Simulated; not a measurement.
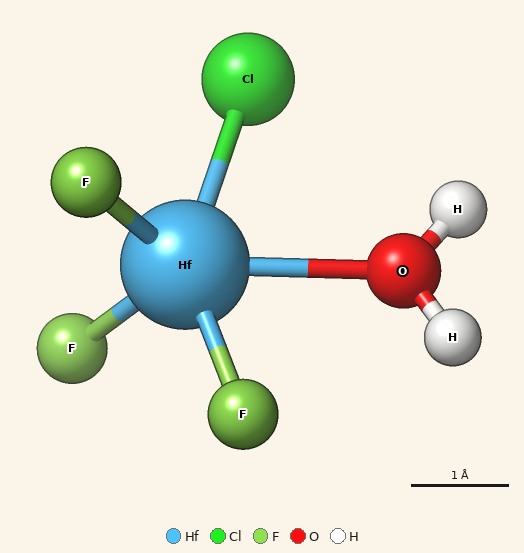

**Figure 1.** The starting structure (ball-and-stick view, seen at a tilt). Sticks mark near contacts.

Molecular dynamics, with input and output: HfH₂ClOF₃ (part 1 of 2)

System: HfH₂ClOF₃.
Method: RKS r2SCANh-D4/def2-SVP.

It belongs to a series of runs on one base structure; here: dynamics from the highest image of the converged band.

Input
```yaml
crystal:
  periodic: [false, false, false]
  atoms:
    - { symbol: Hf, position_ang: [-0.131182, 0.208752, 0.045736] }
    - { symbol: Cl, position_ang: [0.079778, 0.901522, 2.361616] }
    - { symbol: F, position_ang: [1.510498, -0.7228, -0.17381] }
    - { symbol: F, position_ang: [-0.020597, 1.892845, -0.827467] }
    - { symbol: F, position_ang: [-1.19702, -0.749146, -1.258478] }
    - { symbol: O, position_ang: [-1.987552, -0.589539, 1.06817] }
    - { symbol: H, position_ang: [-2.664774, -1.093454, 0.597711] }
    - { symbol: H, position_ang: [-2.203151, -0.47788, 2.003821] }
basis:
  gaussian: { orbitals: def2-SVP }
hamiltonian:
  xc: r2scanh
  dispersion: d4
md:
  timestep: 0.5
  n_steps: 164
  ensemble: nve
  temperature: 100.0
  initial_velocities: maxwell_boltzmann
  seed: 5146
```

Launched with:
```bash
dft run input.yaml --threads 4 --pin off --max-ram 5120MiB --backend cpu --events-out ev --progress --plain --runs-dir out
```

Log
```
Engine: dft, x86_64-unknown-linux-gnu
Functional definition: r2SCANh
  parameter a = 0.1
  parameter k0 = 0.174
  parameter k1 = 0.065
  parameter a1 = 4.9479
  exchange = (1 - a)*r2scan_x(k0 = k0, k1 = k1, a1 = a1) + a*exact_x
  correlation = r2scan_c
1175 factors; integrals over basis functions are off by at most 3.2e-4 eV
mean field evaluation 1: about -24043.8408 eV, gradient 7.1e1 eV
mean field evaluation 2: about -24012.4174 eV, gradient 1.6e2 eV
mean field evaluation 4: about -24051.9787 eV, gradient 7.3e0 eV
mean field evaluation 8: about -24052.0951 eV, gradient 3.9e-1 eV
mean field evaluation 16: about -24052.0954 eV, gradient 8.6e-5 eV
mean field -24052.09537994 eV, -883.8982021171 hartree, gradient 8.6e-5 eV, S^2 0.000000; 0 other end points of the search recorded, 0 dependent functions left out
the calculation of the forces begins
reference -24052.09540570 eV, -883.8982030637 hartree; 33, 33 occupied and 83, 83 virtual orbitals, 1175 factors
md step     0: t =     0.00 fs  T =   100.0 K  F+E_penalty+E_count = -24052.13874209 eV  E_kin = 0.077556 eV  conserved = -24052.06118610 eV  (28 SCF iters)
these checks for a lower state are left out or cut short: starts, cluster_reference, orbital_swaps, neighbouring_geometries, increment
1175 factors; integrals over basis functions are off by at most 3.3e-4 eV
mean field -24052.09169782 eV, -883.8980668017 hartree, gradient 1.1e-5 eV, S^2 0.000000; 0 other end points of the search recorded, 0 dependent functions left out
the calculation of the forces begins
reference -24052.09172358 eV, -883.8980677482 hartree; 33, 33 occupied and 83, 83 virtual orbitals, 1175 factors
md step     1: t =     0.50 fs  T =    95.4 K  F+E_penalty+E_count = -24052.13504727 eV  E_kin = 0.074013 eV  conserved = -24052.06103464 eV  (31 SCF iters)
[... from here on the SCF iterations and repeated set-up lines of each step are left out, up to the last step ...]
md step     2: t =     1.00 fs  T =    84.7 K  F+E_penalty+E_count = -24052.12643739 eV  E_kin = 0.065679 eV  conserved = -24052.06075854 eV  (31 SCF iters)
md step     3: t =     1.50 fs  T =    73.0 K  F+E_penalty+E_count = -24052.11710787 eV  E_kin = 0.056615 eV  conserved = -24052.06049278 eV  (31 SCF iters)
md step     4: t =     2.00 fs  T =    65.5 K  F+E_penalty+E_count = -24052.11117623 eV  E_kin = 0.050832 eV  conserved = -24052.06034388 eV  (31 SCF iters)
md step     5: t =     2.50 fs  T =    65.3 K  F+E_penalty+E_count = -24052.11097299 eV  E_kin = 0.050610 eV  conserved = -24052.06036296 eV  (31 SCF iters)
md step     6: t =     3.00 fs  T =    71.8 K  F+E_penalty+E_count = -24052.11620336 eV  E_kin = 0.055664 eV  conserved = -24052.06053968 eV  (31 SCF iters)
md step     7: t =     3.50 fs  T =    81.6 K  F+E_penalty+E_count = -24052.12410768 eV  E_kin = 0.063300 eV  conserved = -24052.06080753 eV  (31 SCF iters)
md step     8: t =     4.00 fs  T =    89.6 K  F+E_penalty+E_count = -24052.13053990 eV  E_kin = 0.069483 eV  conserved = -24052.06105717 eV  (31 SCF iters)
md step     9: t =     4.50 fs  T =    91.0 K  F+E_penalty+E_count = -24052.13172041 eV  E_kin = 0.070556 eV  conserved = -24052.06116442 eV  (31 SCF iters)
md step    10: t =     5.00 fs  T =    84.0 K  F+E_penalty+E_count = -24052.12616579 eV  E_kin = 0.065120 eV  conserved = -24052.06104531 eV  (31 SCF iters)
md step    11: t =     5.50 fs  T =    71.1 K  F+E_penalty+E_count = -24052.11590637 eV  E_kin = 0.055177 eV  conserved = -24052.06072903 eV  (31 SCF iters)
md step    12: t =     6.00 fs  T =    58.7 K  F+E_penalty+E_count = -24052.10592004 eV  E_kin = 0.045532 eV  conserved = -24052.06038802 eV  (31 SCF iters)
md step    13: t =     6.50 fs  T =    53.1 K  F+E_penalty+E_count = -24052.10144912 eV  E_kin = 0.041201 eV  conserved = -24052.06024851 eV  (32 SCF iters)
md step    14: t =     7.00 fs  T =    57.0 K  F+E_penalty+E_count = -24052.10461278 eV  E_kin = 0.044199 eV  conserved = -24052.06041365 eV  (32 SCF iters)
md step    15: t =     7.50 fs  T =    67.2 K  F+E_penalty+E_count = -24052.11289336 eV  E_kin = 0.052125 eV  conserved = -24052.06076866 eV  (32 SCF iters)
md step    16: t =     8.00 fs  T =    77.1 K  F+E_penalty+E_count = -24052.12083617 eV  E_kin = 0.059757 eV  conserved = -24052.06107907 eV  (31 SCF iters)
md step    17: t =     8.50 fs  T =    80.4 K  F+E_penalty+E_count = -24052.12356357 eV  E_kin = 0.062391 eV  conserved = -24052.06117239 eV  (31 SCF iters)
md step    18: t =     9.00 fs  T =    75.3 K  F+E_penalty+E_count = -24052.11945074 eV  E_kin = 0.058420 eV  conserved = -24052.06103086 eV  (29 SCF iters)
md step    19: t =     9.50 fs  T =    64.1 K  F+E_penalty+E_count = -24052.11050919 eV  E_kin = 0.049752 eV  conserved = -24052.06075758 eV  (31 SCF iters)
md step    20: t =    10.00 fs  T =    52.1 K  F+E_penalty+E_count = -24052.10087578 eV  E_kin = 0.040384 eV  conserved = -24052.06049226 eV  (32 SCF iters)
md step    21: t =    10.50 fs  T =    44.2 K  F+E_penalty+E_count = -24052.09465103 eV  E_kin = 0.034307 eV  conserved = -24052.06034438 eV  (24 SCF iters)
md step    22: t =    11.00 fs  T =    43.6 K  F+E_penalty+E_count = -24052.09414952 eV  E_kin = 0.033787 eV  conserved = -24052.06036293 eV  (23 SCF iters)
md step    23: t =    11.50 fs  T =    49.7 K  F+E_penalty+E_count = -24052.09908998 eV  E_kin = 0.038556 eV  conserved = -24052.06053380 eV  (24 SCF iters)
md step    24: t =    12.00 fs  T =    59.3 K  F+E_penalty+E_count = -24052.10680590 eV  E_kin = 0.046015 eV  conserved = -24052.06079080 eV  (24 SCF iters)
md step    25: t =    12.50 fs  T =    67.4 K  F+E_penalty+E_count = -24052.11331455 eV  E_kin = 0.052284 eV  conserved = -24052.06103104 eV  (31 SCF iters)
md step    26: t =    13.00 fs  T =    69.4 K  F+E_penalty+E_count = -24052.11497227 eV  E_kin = 0.053833 eV  conserved = -24052.06113885 eV  (31 SCF iters)
md step    27: t =    13.50 fs  T =    63.5 K  F+E_penalty+E_count = -24052.11028072 eV  E_kin = 0.049248 eV  conserved = -24052.06103305 eV  (31 SCF iters)
md step    28: t =    14.00 fs  T =    52.0 K  F+E_penalty+E_count = -24052.10106875 eV  E_kin = 0.040334 eV  conserved = -24052.06073495 eV  (32 SCF iters)
md step    29: t =    14.50 fs  T =    40.8 K  F+E_penalty+E_count = -24052.09204661 eV  E_kin = 0.031644 eV  conserved = -24052.06040297 eV  (24 SCF iters)
md step    30: t =    15.00 fs  T =    36.2 K  F+E_penalty+E_count = -24052.08832542 eV  E_kin = 0.028069 eV  conserved = -24052.06025677 eV  (23 SCF iters)
md step    31: t =    15.50 fs  T =    40.9 K  F+E_penalty+E_count = -24052.09212379 eV  E_kin = 0.031716 eV  conserved = -24052.06040739 eV  (24 SCF iters)
md step    32: t =    16.00 fs  T =    52.1 K  F+E_penalty+E_count = -24052.10114303 eV  E_kin = 0.040390 eV  conserved = -24052.06075296 eV  (32 SCF iters)
md step    33: t =    16.50 fs  T =    63.2 K  F+E_penalty+E_count = -24052.11008463 eV  E_kin = 0.049022 eV  conserved = -24052.06106235 eV  (32 SCF iters)
md step    34: t =    17.00 fs  T =    68.3 K  F+E_penalty+E_count = -24052.11410797 eV  E_kin = 0.052951 eV  conserved = -24052.06115721 eV  (31 SCF iters)
md step    35: t =    17.50 fs  T =    65.2 K  F+E_penalty+E_count = -24052.11157768 eV  E_kin = 0.050561 eV  conserved = -24052.06101621 eV  (31 SCF iters)
md step    36: t =    18.00 fs  T =    56.4 K  F+E_penalty+E_count = -24052.10449495 eV  E_kin = 0.043749 eV  conserved = -24052.06074625 eV  (32 SCF iters)
md step    37: t =    18.50 fs  T =    47.0 K  F+E_penalty+E_count = -24052.09693530 eV  E_kin = 0.036443 eV  conserved = -24052.06049216 eV  (32 SCF iters)
md step    38: t =    19.00 fs  T =    41.9 K  F+E_penalty+E_count = -24052.09281926 eV  E_kin = 0.032458 eV  conserved = -24052.06036133 eV  (32 SCF iters)
md step    39: t =    19.50 fs  T =    43.6 K  F+E_penalty+E_count = -24052.09419889 eV  E_kin = 0.033806 eV  conserved = -24052.06039265 eV  (29 SCF iters)
md step    40: t =    20.00 fs  T =    51.6 K  F+E_penalty+E_count = -24052.10059819 eV  E_kin = 0.040036 eV  conserved = -24052.06056179 eV  (31 SCF iters)
md step    41: t =    20.50 fs  T =    62.6 K  F+E_penalty+E_count = -24052.10937294 eV  E_kin = 0.048572 eV  conserved = -24052.06080127 eV  (32 SCF iters)
md step    42: t =    21.00 fs  T =    71.9 K  F+E_penalty+E_count = -24052.11679543 eV  E_kin = 0.055777 eV  conserved = -24052.06101835 eV  (31 SCF iters)
md step    43: t =    21.50 fs  T =    75.4 K  F+E_penalty+E_count = -24052.11955465 eV  E_kin = 0.058441 eV  conserved = -24052.06111342 eV  (31 SCF iters)
md step    44: t =    22.00 fs  T =    71.3 K  F+E_penalty+E_count = -24052.11632134 eV  E_kin = 0.055305 eV  conserved = -24052.06101674 eV  (31 SCF iters)
md step    45: t =    22.50 fs  T =    61.9 K  F+E_penalty+E_count = -24052.10876332 eV  E_kin = 0.048017 eV  conserved = -24052.06074676 eV  (31 SCF iters)
md step    46: t =    23.00 fs  T =    52.5 K  F+E_penalty+E_count = -24052.10115066 eV  E_kin = 0.040707 eV  conserved = -24052.06044385 eV  (32 SCF iters)
md step    47: t =    23.50 fs  T =    48.8 K  F+E_penalty+E_count = -24052.09814772 eV  E_kin = 0.037840 eV  conserved = -24052.06030772 eV  (32 SCF iters)
md step    48: t =    24.00 fs  T =    53.3 K  F+E_penalty+E_count = -24052.10181627 eV  E_kin = 0.041371 eV  conserved = -24052.06044492 eV  (32 SCF iters)
md step    49: t =    24.50 fs  T =    63.6 K  F+E_penalty+E_count = -24052.11006140 eV  E_kin = 0.049295 eV  conserved = -24052.06076657 eV  (31 SCF iters)
md step    50: t =    25.00 fs  T =    73.4 K  F+E_penalty+E_count = -24052.11796334 eV  E_kin = 0.056907 eV  conserved = -24052.06105675 eV  (31 SCF iters)
md step    51: t =    25.50 fs  T =    77.2 K  F+E_penalty+E_count = -24052.12100386 eV  E_kin = 0.059861 eV  conserved = -24052.06114310 eV  (31 SCF iters)
md step    52: t =    26.00 fs  T =    73.1 K  F+E_penalty+E_count = -24052.11770788 eV  E_kin = 0.056705 eV  conserved = -24052.06100328 eV  (31 SCF iters)
md step    53: t =    26.50 fs  T =    63.6 K  F+E_penalty+E_count = -24052.11007378 eV  E_kin = 0.049331 eV  conserved = -24052.06074298 eV  (31 SCF iters)
md step    54: t =    27.00 fs  T =    53.5 K  F+E_penalty+E_count = -24052.10203053 eV  E_kin = 0.041526 eV  conserved = -24052.06050497 eV  (32 SCF iters)
md step    55: t =    27.50 fs  T =    47.5 K  F+E_penalty+E_count = -24052.09724934 eV  E_kin = 0.036859 eV  conserved = -24052.06039020 eV  (32 SCF iters)
md step    56: t =    28.00 fs  T =    47.8 K  F+E_penalty+E_count = -24052.09753604 eV  E_kin = 0.037108 eV  conserved = -24052.06042771 eV  (32 SCF iters)
md step    57: t =    28.50 fs  T =    53.8 K  F+E_penalty+E_count = -24052.10232110 eV  E_kin = 0.041734 eV  conserved = -24052.06058667 eV  (31 SCF iters)
md step    58: t =    29.00 fs  T =    62.3 K  F+E_penalty+E_count = -24052.10911600 eV  E_kin = 0.048314 eV  conserved = -24052.06080205 eV  (29 SCF iters)
md step    59: t =    29.50 fs  T =    69.1 K  F+E_penalty+E_count = -24052.11455748 eV  E_kin = 0.053565 eV  conserved = -24052.06099251 eV  (31 SCF iters)
md step    60: t =    30.00 fs  T =    70.5 K  F+E_penalty+E_count = -24052.11573162 eV  E_kin = 0.054659 eV  conserved = -24052.06107311 eV  (31 SCF iters)
md step    61: t =    30.50 fs  T =    65.2 K  F+E_penalty+E_count = -24052.11151561 eV  E_kin = 0.050532 eV  conserved = -24052.06098352 eV  (30 SCF iters)
md step    62: t =    31.00 fs  T =    55.1 K  F+E_penalty+E_count = -24052.10345443 eV  E_kin = 0.042716 eV  conserved = -24052.06073884 eV  (31 SCF iters)
md step    63: t =    31.50 fs  T =    45.1 K  F+E_penalty+E_count = -24052.09542279 eV  E_kin = 0.034960 eV  conserved = -24052.06046326 eV  (32 SCF iters)
md step    64: t =    32.00 fs  T =    40.4 K  F+E_penalty+E_count = -24052.09166367 eV  E_kin = 0.031325 eV  conserved = -24052.06033875 eV  (32 SCF iters)
md step    65: t =    32.50 fs  T =    43.3 K  F+E_penalty+E_count = -24052.09405567 eV  E_kin = 0.033588 eV  conserved = -24052.06046766 eV  (32 SCF iters)
md step    66: t =    33.00 fs  T =    51.4 K  F+E_penalty+E_count = -24052.10062836 eV  E_kin = 0.039857 eV  conserved = -24052.06077144 eV  (31 SCF iters)
md step    67: t =    33.50 fs  T =    58.9 K  F+E_penalty+E_count = -24052.10675126 eV  E_kin = 0.045706 eV  conserved = -24052.06104546 eV  (31 SCF iters)
md step    68: t =    34.00 fs  T =    60.7 K  F+E_penalty+E_count = -24052.10818941 eV  E_kin = 0.047069 eV  conserved = -24052.06112060 eV  (31 SCF iters)
md step    69: t =    34.50 fs  T =    55.1 K  F+E_penalty+E_count = -24052.10367632 eV  E_kin = 0.042701 eV  conserved = -24052.06097495 eV  (31 SCF iters)
md step    70: t =    35.00 fs  T =    44.6 K  F+E_penalty+E_count = -24052.09532123 eV  E_kin = 0.034604 eV  conserved = -24052.06071770 eV  (31 SCF iters)
md step    71: t =    35.50 fs  T =    34.2 K  F+E_penalty+E_count = -24052.08700947 eV  E_kin = 0.026514 eV  conserved = -24052.06049527 eV  (32 SCF iters)
md step    72: t =    36.00 fs  T =    28.1 K  F+E_penalty+E_count = -24052.08217091 eV  E_kin = 0.021767 eV  conserved = -24052.06040375 eV  (32 SCF iters)
md step    73: t =    36.50 fs  T =    28.1 K  F+E_penalty+E_count = -24052.08225340 eV  E_kin = 0.021795 eV  conserved = -24052.06045866 eV  (32 SCF iters)
md step    74: t =    37.00 fs  T =    33.3 K  F+E_penalty+E_count = -24052.08641926 eV  E_kin = 0.025803 eV  conserved = -24052.06061601 eV  (32 SCF iters)
md step    75: t =    37.50 fs  T =    40.5 K  F+E_penalty+E_count = -24052.09219979 eV  E_kin = 0.031392 eV  conserved = -24052.06080788 eV  (31 SCF iters)
md step    76: t =    38.00 fs  T =    45.9 K  F+E_penalty+E_count = -24052.09658328 eV  E_kin = 0.035620 eV  conserved = -24052.06096283 eV  (31 SCF iters)
md step    77: t =    38.50 fs  T =    46.6 K  F+E_penalty+E_count = -24052.09718714 eV  E_kin = 0.036173 eV  conserved = -24052.06101387 eV  (28 SCF iters)
md step    78: t =    39.00 fs  T =    41.8 K  F+E_penalty+E_count = -24052.09332376 eV  E_kin = 0.032406 eV  conserved = -24052.06091782 eV  (31 SCF iters)
md step    79: t =    39.50 fs  T =    33.4 K  F+E_penalty+E_count = -24052.08661851 eV  E_kin = 0.025923 eV  conserved = -24052.06069565 eV  (31 SCF iters)
md step    80: t =    40.00 fs  T =    26.0 K  F+E_penalty+E_count = -24052.08058949 eV  E_kin = 0.020130 eV  conserved = -24052.06045972 eV  (32 SCF iters)
md step    81: t =    40.50 fs  T =    23.9 K  F+E_penalty+E_count = -24052.07887060 eV  E_kin = 0.018503 eV  conserved = -24052.06036804 eV  (32 SCF iters)
md step    82: t =    41.00 fs  T =    28.8 K  F+E_penalty+E_count = -24052.08283878 eV  E_kin = 0.022334 eV  conserved = -24052.06050434 eV  (32 SCF iters)
md step    83: t =    41.50 fs  T =    38.2 K  F+E_penalty+E_count = -24052.09040910 eV  E_kin = 0.029619 eV  conserved = -24052.06078992 eV  (32 SCF iters)
md step    84: t =    42.00 fs  T =    46.7 K  F+E_penalty+E_count = -24052.09723374 eV  E_kin = 0.036200 eV  conserved = -24052.06103405 eV  (31 SCF iters)
md step    85: t =    42.50 fs  T =    49.6 K  F+E_penalty+E_count = -24052.09955076 eV  E_kin = 0.038467 eV  conserved = -24052.06108350 eV  (31 SCF iters)
md step    86: t =    43.00 fs  T =    45.9 K  F+E_penalty+E_count = -24052.09650489 eV  E_kin = 0.035576 eV  conserved = -24052.06092855 eV  (31 SCF iters)
md step    87: t =    43.50 fs  T =    38.3 K  F+E_penalty+E_count = -24052.09035312 eV  E_kin = 0.029667 eV  conserved = -24052.06068598 eV  (31 SCF iters)
md step    88: t =    44.00 fs  T =    31.3 K  F+E_penalty+E_count = -24052.08475149 eV  E_kin = 0.024252 eV  conserved = -24052.06049931 eV  (31 SCF iters)
md step    89: t =    44.50 fs  T =    28.5 K  F+E_penalty+E_count = -24052.08257455 eV  E_kin = 0.022126 eV  conserved = -24052.06044872 eV  (31 SCF iters)
md step    90: t =    45.00 fs  T =    31.1 K  F+E_penalty+E_count = -24052.08463747 eV  E_kin = 0.024110 eV  conserved = -24052.06052784 eV  (32 SCF iters)
md step    91: t =    45.50 fs  T =    37.5 K  F+E_penalty+E_count = -24052.08972511 eV  E_kin = 0.029046 eV  conserved = -24052.06067910 eV  (31 SCF iters)
md step    92: t =    46.00 fs  T =    44.6 K  F+E_penalty+E_count = -24052.09545417 eV  E_kin = 0.034617 eV  conserved = -24052.06083760 eV  (31 SCF iters)
md step    93: t =    46.50 fs  T =    49.5 K  F+E_penalty+E_count = -24052.09931682 eV  E_kin = 0.038368 eV  conserved = -24052.06094896 eV  (31 SCF iters)
md step    94: t =    47.00 fs  T =    49.8 K  F+E_penalty+E_count = -24052.09958978 eV  E_kin = 0.038621 eV  conserved = -24052.06096851 eV  (31 SCF iters)
md step    95: t =    47.50 fs  T =    45.4 K  F+E_penalty+E_count = -24052.09605637 eV  E_kin = 0.035187 eV  conserved = -24052.06086985 eV  (29 SCF iters)
md step    96: t =    48.00 fs  T =    38.3 K  F+E_penalty+E_count = -24052.09036849 eV  E_kin = 0.029693 eV  conserved = -24052.06067576 eV  (31 SCF iters)
md step    97: t =    48.50 fs  T =    32.4 K  F+E_penalty+E_count = -24052.08560664 eV  E_kin = 0.025125 eV  conserved = -24052.06048115 eV  (31 SCF iters)
md step    98: t =    49.00 fs  T =    31.4 K  F+E_penalty+E_count = -24052.08477053 eV  E_kin = 0.024353 eV  conserved = -24052.06041763 eV  (31 SCF iters)
md step    99: t =    49.50 fs  T =    36.4 K  F+E_penalty+E_count = -24052.08880748 eV  E_kin = 0.028255 eV  conserved = -24052.06055278 eV  (32 SCF iters)
md step   100: t =    50.00 fs  T =    44.9 K  F+E_penalty+E_count = -24052.09565072 eV  E_kin = 0.034837 eV  conserved = -24052.06081375 eV  (31 SCF iters)
md step   101: t =    50.50 fs  T =    52.0 K  F+E_penalty+E_count = -24052.10133940 eV  E_kin = 0.040311 eV  conserved = -24052.06102791 eV  (31 SCF iters)
md step   102: t =    51.00 fs  T =    53.6 K  F+E_penalty+E_count = -24052.10260042 eV  E_kin = 0.041545 eV  conserved = -24052.06105572 eV  (31 SCF iters)
md step   103: t =    51.50 fs  T =    49.1 K  F+E_penalty+E_count = -24052.09894692 eV  E_kin = 0.038054 eV  conserved = -24052.06089311 eV  (31 SCF iters)
md step   104: t =    52.00 fs  T =    41.4 K  F+E_penalty+E_count = -24052.09277503 eV  E_kin = 0.032115 eV  conserved = -24052.06065965 eV  (31 SCF iters)
md step   105: t =    52.50 fs  T =    35.0 K  F+E_penalty+E_count = -24052.08760386 eV  E_kin = 0.027106 eV  conserved = -24052.06049797 eV  (31 SCF iters)
md step   106: t =    53.00 fs  T =    32.8 K  F+E_penalty+E_count = -24052.08591834 eV  E_kin = 0.025439 eV  conserved = -24052.06047886 eV  (31 SCF iters)
md step   107: t =    53.50 fs  T =    35.4 K  F+E_penalty+E_count = -24052.08804331 eV  E_kin = 0.027463 eV  conserved = -24052.06058000 eV  (31 SCF iters)
md step   108: t =    54.00 fs  T =    40.9 K  F+E_penalty+E_count = -24052.09241818 eV  E_kin = 0.031687 eV  conserved = -24052.06073112 eV  (31 SCF iters)
md step   109: t =    54.50 fs  T =    46.1 K  F+E_penalty+E_count = -24052.09665389 eV  E_kin = 0.035788 eV  conserved = -24052.06086619 eV  (31 SCF iters)
md step   110: t =    55.00 fs  T =    48.6 K  F+E_penalty+E_count = -24052.09859537 eV  E_kin = 0.037654 eV  conserved = -24052.06094177 eV  (31 SCF iters)
md step   111: t =    55.50 fs  T =    46.6 K  F+E_penalty+E_count = -24052.09706220 eV  E_kin = 0.036132 eV  conserved = -24052.06093048 eV  (31 SCF iters)
md step   112: t =    56.00 fs  T =    40.6 K  F+E_penalty+E_count = -24052.09230131 eV  E_kin = 0.031479 eV  conserved = -24052.06082184 eV  (31 SCF iters)
md step   113: t =    56.50 fs  T =    32.8 K  F+E_penalty+E_count = -24052.08610466 eV  E_kin = 0.025460 eV  conserved = -24052.06064462 eV  (31 SCF iters)
md step   114: t =    57.00 fs  T =    26.8 K  F+E_penalty+E_count = -24052.08128285 eV  E_kin = 0.020798 eV  conserved = -24052.06048453 eV  (29 SCF iters)
md step   115: t =    57.50 fs  T =    25.6 K  F+E_penalty+E_count = -24052.08030298 eV  E_kin = 0.019851 eV  conserved = -24052.06045219 eV  (31 SCF iters)
md step   116: t =    58.00 fs  T =    29.7 K  F+E_penalty+E_count = -24052.08363204 eV  E_kin = 0.023035 eV  conserved = -24052.06059733 eV  (31 SCF iters)
md step   117: t =    58.50 fs  T =    36.4 K  F+E_penalty+E_count = -24052.08904797 eV  E_kin = 0.028204 eV  conserved = -24052.06084374 eV  (31 SCF iters)
md step   118: t =    59.00 fs  T =    41.0 K  F+E_penalty+E_count = -24052.09282393 eV  E_kin = 0.031797 eV  conserved = -24052.06102691 eV  (31 SCF iters)
md step   119: t =    59.50 fs  T =    40.2 K  F+E_penalty+E_count = -24052.09218863 eV  E_kin = 0.031169 eV  conserved = -24052.06101943 eV  (31 SCF iters)
md step   120: t =    60.00 fs  T =    34.0 K  F+E_penalty+E_count = -24052.08722645 eV  E_kin = 0.026395 eV  conserved = -24052.06083115 eV  (31 SCF iters)
```

Time and hardware: the r2SCANh-D4/def2-SVP dynamics run behind this (8 atoms in its input) took 16 min (wall time) on 4 threads of Intel Xeon Platinum 8259CL (Skylake/Cascade Lake), with a peak memory of 0.39 GiB. The host was shared, so the time is rough. The program was a development build.
